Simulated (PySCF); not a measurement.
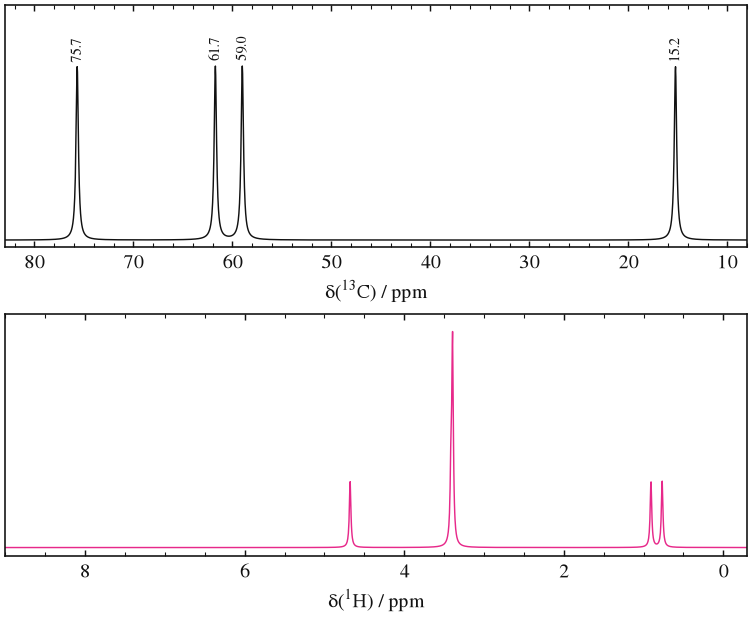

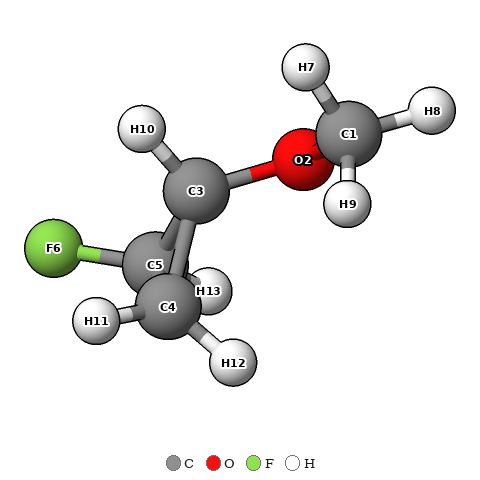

Spectrum and numbered structure of C₄H₇FO, SMILES CO[C@@H]1C[C@H]1F. GIAO shifts, PBE0/pcSseg-1, PySCF, at a GFN2-xTB geometry (no frequency check), against TMS for ¹³C and TMS for ¹H computed at the same level. Gas phase, fully decoupled, line heights follow the number of nuclei, widths are arbitrary (no quadrupolar broadening); values of one conformer, averaged over methyl-type rotors and exact or near symmetry; other conformers aren't averaged in.

Assign the ¹³C signals to the numbered atoms.

Answer.
| δ (ppm) | nuclei | atoms |
| --- | --- | --- |
| 75.7 | 1 | C5 |
| 61.7 | 1 | C3 |
| 59.0 | 1 | C1 |
| 15.2 | 1 | C4 |

Which atoms give which ¹H line?

Answer.
| δ (ppm) | nuclei | atoms |
| --- | --- | --- |
| 4.68 | 1 | H13 |
| 3.41 | 1 | H10 |
| 3.39 | 3 | H7, H8, H9 |
| 0.91 | 1 | H11 |
| 0.77 | 1 | H12 |

The order of signals that lie close, as those under 0.08 ppm apart, is within the error of the method.

Note: the tight-binding geometry is rougher than a DFT one and adds to the error.

Run time: the PBE0/pcSseg-1 NMR shielding run behind this (13 atoms in its input) took 11 s of wall time on one thread of Intel Xeon 6975P-C, with a peak memory of 0.65 GiB. The host was shared, so the time is rough.
